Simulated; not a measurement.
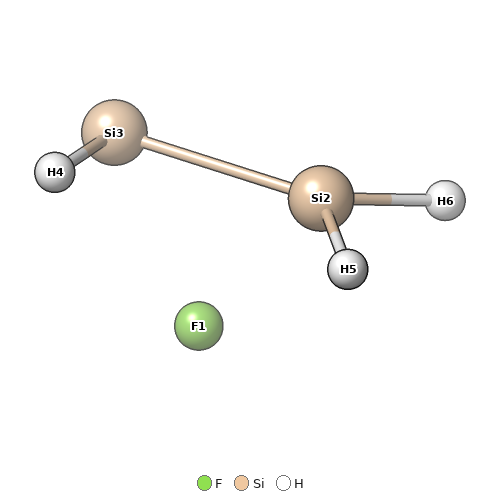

The system is the reacting system FH3Si2 (one molecule; an intramolecular 1,2-shift); the picture shows the reference structure. 
- First axis: distance F1–Si3 (bond that forms). Second axis: distance F1–Si2 (bond that breaks).
- Relaxed at each point: all other coordinates.
- The scan uses a 7 × 7 grid.
- Points are written as (first, second).
- All energies are given in kcal/mol relative to the lowest grid point.
- Energies and slopes of some neighbouring points disagree (a jump in structure or state, or too coarse a mesh). The reference is spin-restricted, so regions where a bond is pulled apart into radicals lie too high.
- The calculation used an electronic-structure code, RKS wB97X-V/def2-SVP.

Its coordinates:

```xyz
6

F     0.9863    0.4997   -0.9886
Si   -0.0875    0.2492    0.7387
Si   -1.0378   -0.0669   -1.3857
H    -0.6205   -1.5316   -1.2880
H     0.7360   -0.7231    1.5107
H     0.0236    1.5729    1.4129
```

Range: distance F1–Si3 (bond that forms) from 1.539 to 3.039 Å; distance F1–Si2 (bond that breaks) from 1.539 to 3.339 Å.

> Predict the map.

The lowest grid point is at (1.699 Å, 3.339 Å). It lies at the edge of the scanned range, so the true minimum may lie outside. Some other grid points that lie below all their computed neighbours, which need not make them true minima: (2.170 Å, 1.731 Å) (2.6 kcal/mol higher). The energy also falls towards the edge at (3.039 Å, 1.731 Å) (2.8 kcal/mol above the lowest), where a further well may lie outside the range. The highest grid point, (3.039 Å, 3.339 Å), lies 104 kcal/mol above the lowest.

| second ↓, first → | 1.539 | 1.699 | 1.919 | 2.170 | 2.443 | 2.733 | 3.039 |
| --- | --- | --- | --- | --- | --- | --- | --- |
| 3.339 | 2 | 0 | 19 | 49 | 76 | 87 | 104 |
| 2.972 | 5 | 4 | 23 | 58 | 62 | 83 | 98 |
| 2.623 | 16 | 14 | 32 | 45 | 58 | 69 | 78 |
| 2.296 | 35 | 20 | 21 | 29 | 39 | 47 | 53 |
| 1.995 | 34 | 15 | 9 | 12 | 17 | 21 | 24 |
| 1.731 | 43 | 18 | 5 | 3 | 3 | 3 | 3 |
| 1.539 | 70 | 40 | 22 | 14 | 10 | 7 | 5 |

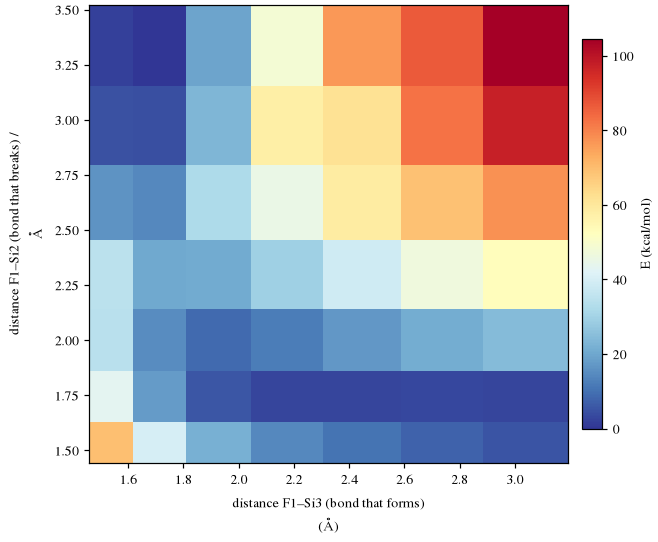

The picture shows one coloured cell a grid point.

Time for the 49 points that were run: 22 min on 1 thread of Arm Neoverse V1, with other jobs on the host.
